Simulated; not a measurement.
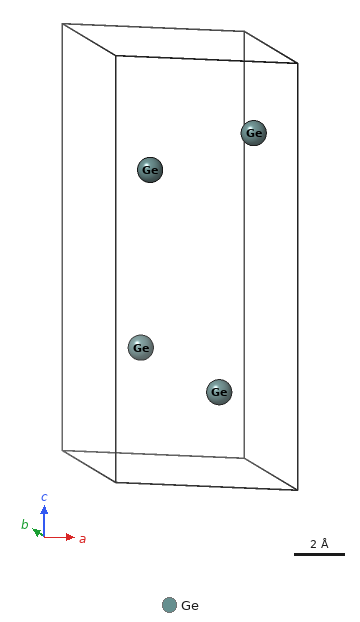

*The structure as given in the input (ball-and-stick view of the cell of the calculation, with the vacuum cut short, seen slightly off an axis). An atom can appear more than once, as a periodic image.*

**Run report: Ge, single-point calculation**

- system: Ge (slab, 4 atoms in the cell)
- method: DFT, PBE, dispersion d3bj, plane waves, PAW, PAW set soft_1

The run did not end well.

### Input
```yaml
crystal:
  lattice:
    - [7.60178141, 0.0, 0.0]
    - [-3.8008907, 6.58333581, 0.0]
    - [0.0, 0.0, 35.65633855]
  atoms:
    - { symbol: Ge, position: [0.3333333333, 0.6666666667, 0.2747571329] }
    - { symbol: Ge, position: [0.6666666667, 0.3333333333, 0.2384924475] }
    - { symbol: Ge, position: [0.8888888889, 1.4444444444, 0.5362646853] }
    - { symbol: Ge, position: [1.2222222222, 1.1111111111, 0.5] }
basis:
  ecutwfc: 420
kpoints:
  mp_grid: { grid: [9, 9, 1] }
hamiltonian:
  xc: pbe
  pseudopotentials: { kind: paw, paw: { folder: soft_1 } }
  dispersion: d3bj
scf:
  occupations: { method: gaussian, width: 0.1 }
  max_iter: 75
output:
  forces: true
  eigenvalues: true
efield:
  axis: 3
  dipole_correction: true
  ramp_width: 0.04
```

Hardware: 1 thread of Intel Xeon (Granite Rapids), 16 GiB of memory available, shared host.

Launched with:
```bash
dft run input.yaml --threads 1 --pin off --max-ram 3072MiB --backend cpu --events-out ev --progress --plain --runs-dir out
```

### The program's output
```
Engine: dft, x86_64-unknown-linux-gnu
Pseudopotentials: kind: paw
Pseudopotential: Ge, paw, valence charge 14, recommended cutoff 420 eV (normal), [file]
Functional definition: PBE
  parameter kappa = 0.804
  parameter beta = 0.06672455060314922
  exchange = pbe_x(kappa = kappa, mu = beta*pi^2/3)
  correlation = pbe_c(beta = beta)
Crystal: 4 atoms, lattice volume = 1784.424 Å³
Basis set: ecut = 420 eV, 34817 PW (Γ), exchange–correlation on 108×108×480 points (8 copies of the dense FFT grid, shifted against one another)
Bands: 34, of which v1, the nominal top of the filled ones, is band 28 counted from 1 (27 counted from 0)
Symmetry: 2 space group operations
k-points: 25 of 81 (time reversal used)
Non-local potential: Ge, projectors of the file, l = 0: 2, l = 1: 2, l = 2: 3, l = 3: 1
PAW form: soft (Blöchl's): semilocal exchange-correlation on the pseudo side does not see the compensation charge
PAW one-centre angular grid: Ge, 590 points (default); XC on 64 Gauss nodes
Initial density: superposition of atomic densities (neutral atoms: chi_scale 0, normalization atom)
Initial wavefunctions: pseudopotential atomic-orbital guess
Functional: x = pbe(κ = 0.804, μ = 0.2195149727645171), c = pbe(β = 0.06672455060314922)
iter 1 solved again at ethr=1.28e-3 eV; its pass at ethr=3.10e-3 eV (dr2=7.16e-1 eV) is discarded
SCF iter   1: F=—  HF=-17165.788118 eV  |F-HF|=—  |Δ(HF+E_count)|=         —  Δρ=4.43e-3  dr2=7.38e-1  ethr=1.28e-3  p=0.000 e·Å  D=1.29e-8 V/Å  ΔV_dip=-0.00 eV  dr2_dipole=3.32e-12  V_vac-E_F(+/−)=4.17/4.17 eV  ⟨swp⟩=1.0  Hψ=3775  notcnv=0
efield: sawtooth ramp at fractional position 0.8674 (placed from the atoms, in the widest stretch of the axis that holds none; the zero of the levels goes with the place), width 0.0400; the density the first Hamiltonian is built on has a dipole p = 0.000 e·Å; the dipole correction subtracts the counter field D = 1.29e-8 V/Å, which shifts the + side's vacuum level by -0.00 eV against the − side's; the planar-averaged density in the ramp window peaks in size at 1.6e-7 e/Å³
preconditioner: auto → LDOS  [metal: Δε(μ)=0.080 eV  Ē_g=0.604 eV  σ=0.100 eV  W_gap=0.37  n_scr=94 (ndim 8)  ℏωp=2.5 eV  f_vac=0.777  D(μ)=8.12/eV (n_scr^D=10)  β→1.0]
SCF iter   2: F=—  HF=-17165.667324 eV  |F-HF|=—  |Δ(HF+E_count)|=   1.21e-1  Δρ=2.16e-3  dr2=9.84e-2  ethr=1.28e-3  p=-0.000 e·Å  D=-3.79e-5 V/Å  ΔV_dip=0.00 eV  dr2_dipole=2.33e-5  V_vac-E_F(+/−)=4.08/4.08 eV  ⟨swp⟩=2.0  Hψ=950  notcnv=0
SCF iter   3: F=—  HF=-17165.694196 eV  |F-HF|=—  |Δ(HF+E_count)|=   2.69e-2  Δρ=8.62e-4  dr2=3.18e-2  ethr=1.76e-4  p=-0.000 e·Å  D=-3.39e-5 V/Å  ΔV_dip=0.00 eV  dr2_dipole=1.85e-5  V_vac-E_F(+/−)=4.13/4.13 eV  ⟨swp⟩=2.0  Hψ=1200  notcnv=0
SCF iter   4: F=—  HF=-17165.695124 eV  |F-HF|=—  |Δ(HF+E_count)|=   9.28e-4  Δρ=2.81e-4  dr2=4.06e-3  ethr=5.68e-5  p=-0.000 e·Å  D=-9.63e-6 V/Å  ΔV_dip=0.00 eV  dr2_dipole=1.47e-5  V_vac-E_F(+/−)=4.14/4.13 eV  ⟨swp⟩=1.0  Hψ=860  notcnv=0
SCF iter   5: F=—  HF=-17165.694992 eV  |F-HF|=—  |Δ(HF+E_count)|=   1.32e-4  Δρ=6.50e-5  dr2=2.07e-4  ethr=7.25e-6  p=-0.000 e·Å  D=-9.16e-6 V/Å  ΔV_dip=0.00 eV  dr2_dipole=7.91e-6  V_vac-E_F(+/−)=4.14/4.14 eV  ⟨swp⟩=2.0  Hψ=1060  notcnv=0
SCF iter   6: F=—  HF=-17165.694970 eV  |F-HF|=—  |Δ(HF+E_count)|=   2.21e-5  Δρ=2.12e-5  dr2=2.42e-5  ethr=3.69e-7  p=-0.000 e·Å  D=-2.42e-6 V/Å  ΔV_dip=0.00 eV  dr2_dipole=1.15e-6  V_vac-E_F(+/−)=4.15/4.15 eV  ⟨swp⟩=2.0  Hψ=1614  notcnv=0
SCF iter   7: F=—  HF=-17165.695004 eV  |F-HF|=—  |Δ(HF+E_count)|=   3.41e-5  Δρ=1.50e-5  dr2=7.48e-6  ethr=4.31e-8  p=-0.000 e·Å  D=-2.42e-6 V/Å  ΔV_dip=0.00 eV  dr2_dipole=2.09e-9  V_vac-E_F(+/−)=4.15/4.15 eV  ⟨swp⟩=2.0  Hψ=1528  notcnv=0
SCF iter   8: F=—  HF=-17165.695003 eV  |F-HF|=—  |Δ(HF+E_count)|=   7.31e-7  Δρ=6.93e-6  dr2=1.55e-6  ethr=1.34e-8  p=-0.000 e·Å  D=-7.57e-7 V/Å  ΔV_dip=0.00 eV  dr2_dipole=3.37e-10  V_vac-E_F(+/−)=4.15/4.15 eV  ⟨swp⟩=2.0  Hψ=951  notcnv=0
SCF iter   9: F=—  HF=-17165.695003 eV  |F-HF|=—  |Δ(HF+E_count)|=   2.14e-7  Δρ=1.23e-6  dr2=1.05e-7  ethr=2.76e-9  p=-0.000 e·Å  D=-2.06e-7 V/Å  ΔV_dip=0.00 eV  dr2_dipole=7.24e-10  V_vac-E_F(+/−)=4.15/4.15 eV  ⟨swp⟩=2.0  Hψ=1060  notcnv=0
```

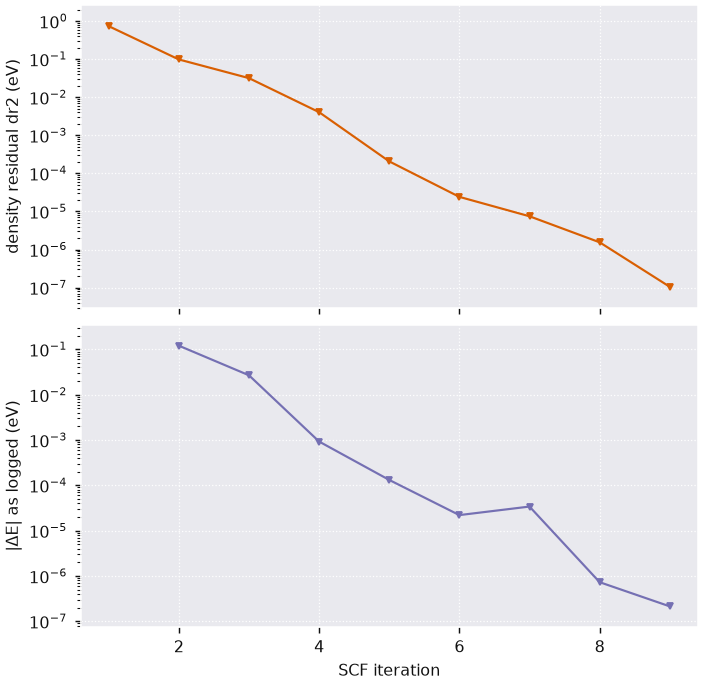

*Convergence of the self-consistent field: density residual dr2 and size of the energy change against the SCF iteration.*

The run ended after 9 iterations.

### Outcome

```json
{"quantity": "outcome", "value": "stopped at the time limit"}
{"quantity": "wall time", "value": "45 s"}
{"quantity": "peak memory", "value": "1.8 GiB"}
```

This input holds a deliberate fault: a lattice typed in bohr (`crystal.lattice`). Numbers in bohr are read as ångström, so the cell is 1.89 times too large and the atoms hardly bond. The run was cut off by its time limit, so the output is incomplete.
